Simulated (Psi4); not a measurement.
# Run report: SiF$_{4}$, excited-state calculation

The run: excited-state calculation of SiF$_{4}$, SMILES F[Si](F)(F)F. Method and program: TDHF/6-31G*, RHF (Psi4 1.11).

The geometry comes from this level: PBE0-D4/def2-TZVP.

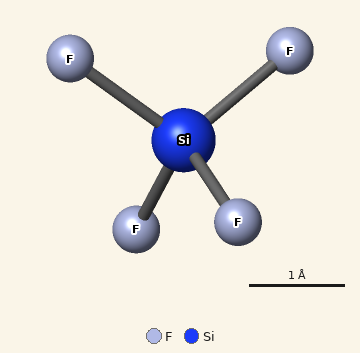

Figure 1. The input geometry (ball-and-stick view, seen at a tilt). Bond lengths as drawn: F–Si 1.56 Å.

**The input (f4si.dat)**
```python
memory 1600 MB

molecule {
  0 1
  F      0.143200    -0.791930     1.338460
  Si     0.000000     0.000000     0.000000
  F     -1.047100     1.144420     0.181750
  F     -0.477230    -0.967810    -1.129040
  F      1.381130     0.615320    -0.391170
  units angstrom
  symmetry c1
}

set {
  basis    6-31G*
  puream   true
  scf_type pk
  save_jk  true
}

from psi4.driver.procrouting.response.scf_response import tdscf_excitations
e_tot, wfn = energy('scf', return_wfn=True)
states = tdscf_excitations(wfn, states=1, tda=False)
print_variables()
```

Command:
```bash
psi4 -n 1 f4si.dat f4si.out
```

**The program's output**
```
Psi4 1.11 release

   => Loading Basis Set <=

    Name: 6-31G*
    Role: ORBITAL
    Keyword: BASIS

         ---------------------------------------------------------
                                   SCF
                              RHF Reference
                        1 Threads,   1525 MiB Core
         ---------------------------------------------------------

  ==> Geometry <==

    Molecular point group: c1
    Full point group: C1

    Geometry (in Angstrom), charge = 0, multiplicity = 1:

       Center              X                  Y                   Z               Mass
    ------------   -----------------  -----------------  -----------------  -----------------
         F            0.143200000000    -0.791930000000     1.338460000000    18.998403162730
         SI           0.000000000000     0.000000000000     0.000000000000    27.976926534650
         F           -1.047100000000     1.144420000000     0.181750000000    18.998403162730
         F           -0.477230000000    -0.967810000000    -1.129040000000    18.998403162730
         F            1.381130000000     0.615320000000    -0.391170000000    18.998403162730

  Running in c1 symmetry.

  Rotational constants: A =      0.13642  B =      0.13642  C =      0.13642 [cm^-1]
  Rotational constants: A =   4089.80896  B =   4089.68736  C =   4089.67879 [MHz]
  Nuclear repulsion =  271.610939525492370

  Charge       = 0
  Multiplicity = 1
  Electrons    = 50
  Nalpha       = 25
  Nbeta        = 25

  ==> Algorithm <==

  SCF Algorithm Type is PK.
  DIIS enabled.
  MOM disabled.
  Fractional occupation disabled.
  Guess Type is SAD.
  Energy threshold   = 1.00e-06
  Density threshold  = 1.00e-06
  Integral threshold = 1.00e-12

  ==> Primary Basis <==

  Basis Set: 6-31G*
    Blend: 6-31G*
    Number of shells: 32
    Number of basis functions: 74
    Number of Cartesian functions: 79
    Spherical Harmonics?: true
    Max angular momentum: 2

  ==> Integral Setup <==

  Using in-core PK algorithm.
   Calculation information:
      Number of atoms:                   5
      Number of AO shells:              32
      Number of primitives:             87
      Number of atomic orbitals:        79
      Number of basis functions:        74

      Integral cutoff                 1.00e-12
      Number of threads:                 1

  Performing in-core PK
  Using 7703400 doubles for integral storage.
  We computed 121828 shell quartets total.
  Whereas there are 139656 unique shell quartets.

  ==> DiskJK: Disk-Based J/K Matrices <==

    J tasked:                  Yes
    K tasked:                  Yes
    wK tasked:                  No
    Memory [MiB]:             1144
    Schwarz Cutoff:          1E-12

  Minimum eigenvalue in the overlap matrix is 2.8382259217E-02.
  Reciprocal condition number of the overlap matrix is 8.5787909390E-03.
    Using symmetric orthogonalization.

  ==> Pre-Iterations <==

  SCF Guess: Superposition of Atomic Densities via on-the-fly atomic UHF (no occupation information).

   -------------------------
    Irrep   Nso     Nmo
   -------------------------
     A         74      74
   -------------------------
    Total      74      74
   -------------------------

  ==> Iterations <==

                        Total Energy        Delta E     RMS |[F,P]|

   @RHF iter SAD:  -685.83371456754162   -6.85834e+02   0.00000e+00
   @RHF iter   1:  -686.84987788291926   -1.01616e+00   7.00288e-03 DIIS/ADIIS
   @RHF iter   2:  -686.91402987967115   -6.41520e-02   4.11169e-03 DIIS/ADIIS
   @RHF iter   3:  -686.94143851998729   -2.74086e-02   2.70676e-04 DIIS/ADIIS
   @RHF iter   4:  -686.94165276939862   -2.14249e-04   4.53867e-05 DIIS
   @RHF iter   5:  -686.94166154728896   -8.77789e-06   1.24311e-05 DIIS
   @RHF iter   6:  -686.94166243698442   -8.89695e-07   1.38956e-06 DIIS
   @RHF iter   7:  -686.94166244696908   -9.98466e-09   1.14281e-07 DIIS
  Energy and wave function converged.

  ==> Post-Iterations <==

    Orbital Energies [Eh]
    ---------------------

    Doubly Occupied:

       1A    -68.951169     2A    -26.338764     3A    -26.338764
       4A    -26.338763     5A    -26.338763     6A     -6.290599
       7A     -4.399901     8A     -4.399901     9A     -4.399901
      10A     -1.669856    11A     -1.631771    12A     -1.631769
      13A     -1.631769    14A     -0.855245    15A     -0.776461
      16A     -0.776459    17A     -0.776459    18A     -0.722959
      19A     -0.722956    20A     -0.704961    21A     -0.704961
      22A     -0.704961    23A     -0.672408    24A     -0.672408
      25A     -0.672408

    Virtual:

      26A      0.164093    27A      0.227765    28A      0.227766
      29A      0.227771    30A      0.459473    31A      0.482334
      32A      0.482335    33A      0.482345    34A      0.815167
      35A      0.815171    36A      1.174702    37A      1.174708
      38A      1.174709    39A      1.473848    40A      1.473857
      41A      1.525831    42A      1.525838    43A      1.525839
      44A      1.552775    45A      1.557379    46A      1.557383
      47A      1.557383    48A      1.699457    49A      1.699462
      50A      1.699462    51A      2.009181    52A      2.009181
      53A      2.009186    54A      2.032075    55A      2.032076
      56A      2.032076    57A      2.070372    58A      2.070374
      59A      2.072946    60A      2.072952    61A      2.072952
      62A      2.091955    63A      2.091960    64A      2.091961
      65A      2.178737    66A      2.450935    67A      2.450951
      68A      2.450952    69A      2.673627    70A      2.673644
      71A      3.142846    72A      3.434621    73A      3.434624
      74A      3.434662

    Final Occupation by Irrep:
              A
    DOCC [    25 ]
    NA   [    25 ]
    NB   [    25 ]

  @RHF Final Energy:  -686.94166244696908

   => Energetics <=

    Nuclear Repulsion Energy =            271.6109395254923697
    One-Electron Energy =               -1498.8565214496770750
    Two-Electron Energy =                 540.3039194772156861
    Total Energy =                       -686.9416624469690760

Computation Completed

Properties will be evaluated at   0.000000,   0.000000,   0.000000 [a0]

Properties computed using the SCF density matrix

 Multipole Moments:

 ------------------------------------------------------------------------------------
     Multipole            Electronic (a.u.)      Nuclear  (a.u.)        Total (a.u.)
 ------------------------------------------------------------------------------------

 L = 1.  Multiply by 2.5417464519 to convert [e a0] to [Debye]
 Dipole X            :         -0.0000012            0.0000000           -0.0000012
 Dipole Y            :         -0.0000033            0.0000000           -0.0000033
 Dipole Z            :          0.0000008           -0.0000000            0.0000008
 Magnitude           :                                                    0.0000036

 ------------------------------------------------------------------------------------

	total time  =          2 seconds =       0.03 minutes

******************************************************************************************
**********                               WARNING                                **********
**********       The names of excited state variables changed between 1.5       **********
**********     and 1.6. For a quick solution, remove the symmetry specifier     **********
**********   from the variable name. For full details, see 'Notes on Psivars'   **********
**********                        in the documentation.                         **********
******************************************************************************************

         ---------------------------------------------------------
                         TDSCF excitation energies
         ---------------------------------------------------------

  ==> Options <==

     Residual threshold  : 1.0000e-04
     Initial guess       : denominators
     Reference           : RHF
     Solver type         : RPA (Hamiltonian)

  ==> Requested Excitations <==

      1 singlet states with A symmetry

  ==> Seeking the lowest 1 singlet states with A symmetry

                        Generalized Hamiltonian Solver

  ==> Options <==

    Max number of iterations        = 60
    Eigenvector tolerance           = 1.0000e-04
    Max number of expansion vectors = 200

  => Iterations <=
                              Max[D[value]]     Max[|R|]   # vectors
  HamiltonianSolver iter   1:   5.76894e-01  2.43664e-01      4
  HamiltonianSolver iter   2:   4.94507e-02  8.16224e-02      6
  HamiltonianSolver iter   3:   2.06756e-03  2.78652e-02      8
  HamiltonianSolver iter   4:   2.18905e-04  8.97658e-03     10
  HamiltonianSolver iter   5:   1.79655e-05  2.23605e-03     12
  HamiltonianSolver iter   6:   1.81203e-06  1.11159e-03     14
  HamiltonianSolver iter   7:   1.30412e-07  1.78557e-04     16
  HamiltonianSolver iter   8:   2.28483e-09  5.24562e-05     18      Converged

******************************************************************************************
**********                               WARNING                                **********
**********  Length-gauge rotatory strengths are **NOT** gauge-origin invariant  **********
******************************************************************************************

                                    Excitation Energy         Total Energy        Oscillator Strength             Rotatory Strength
     #   Sym: GS->ES (Trans)        au              eV              au          au (length)    au (velocity)    au (length)    au (velocity)
    ---- -------------------- --------------- --------------- --------------- --------------- --------------- --------------- ---------------
     1        A->A (1 A)       0.52514         14.28971       -686.41653       0.0000          0.0000          0.0000          0.0000

Contributing excitations and de-excitations
Only contributions with abs(coeff) > 1.00e-01 will be printed:

Excited State    1 (1 A):   0.52514 au   86.76 nm f = 0.0000
  Sums of squares: Xssq =  1.000927e+00; Yssq =  9.270560e-04; Xssq - Yssq =  1.000000e+00
     18a  ->  28a    -0.156114 ( 2.437%)
     19a  ->  29a     0.101923 ( 1.039%)
     21a  ->  29a    -0.109752 ( 1.205%)
     22a  ->  27a     0.108434 ( 1.176%)
     23a  ->  26a     0.203289 ( 4.133%)
     23a  ->  27a    -0.108563 ( 1.179%)
     24a  ->  26a    -0.431081 (18.583%)
     25a  ->  26a    -0.747309 (55.847%)
     25a  ->  29a     0.107313 ( 1.152%)
     25a  ->  30a    -0.159161 ( 2.533%)

******************************************************************************************
**********                               WARNING                                **********
**********       The names of excited state variables changed between 1.5       **********
**********     and 1.6. For a quick solution, remove the symmetry specifier     **********
**********   from the variable name. For full details, see 'Notes on Psivars'   **********
**********                        in the documentation.                         **********
******************************************************************************************

  Variable Map:
  ----------------------------------------------------------------------------
  "CURRENT ENERGY"           =>    -686.941662446969
  "CURRENT REFERENCE ENERGY" =>    -686.941662446969
  "DD SOLVATION ENERGY"      =>       0.000000000000
  "HF KINETIC ENERGY"        =>     686.633214224675
  "HF POTENTIAL ENERGY"      =>   -1373.574876671645
  "HF TOTAL ENERGY"          =>    -686.941662446969
  "HF VIRIAL RATIO"          =>       2.000449218325
  "NUCLEAR REPULSION ENERGY" =>     271.610939525492
  "ONE-ELECTRON ENERGY"      =>   -1498.856521449677
  "PCM POLARIZATION ENERGY"  =>       0.000000000000
  "PE ENERGY"                =>       0.000000000000
  "SCF ITERATION ENERGY"     =>    -686.941662446969
  "SCF ITERATIONS"           =>       7.000000000000
  "SCF TOTAL ENERGY"         =>    -686.941662446969
  "TWO-ELECTRON ENERGY"      =>     540.303919477216

  Array Variable Map:
  ----------------------------------------------------------------------------
  "CURRENT DIPOLE"           =>      -0.000001238525 ... 0.000000790721 1 by 3
  "SCF DIPOLE"               =>      -0.000001238525 ... 0.000000790721 1 by 3
  "SCF TOTAL ENERGIES"       =>    -685.833714567542 ... -686.941662446969 1 by 8

    Psi4 run time: 0:00:03.15
```

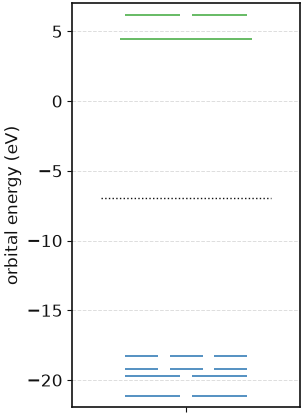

Figure 2. Orbital energies near the frontier; the dotted line parts filled from empty levels, and levels within 0.02 eV of each other stand side by side. Highest filled −18.30 eV, lowest empty 4.47 eV, 22.77 eV apart.

**Results in brief**

- outcome: converged
- total energy: −686.941662 hartree
- basis functions: 74
- HOMO: −18.30 eV
- LUMO: 4.47 eV
- dipole moment: 0.00 D
- lowest excitation: 14.29 eV
- hardware: 1 thread of Intel Xeon @ 2.70GHz, 189 GiB of memory available, shared host
- wall time: 5.1 s
- peak memory: 0.25 GiB
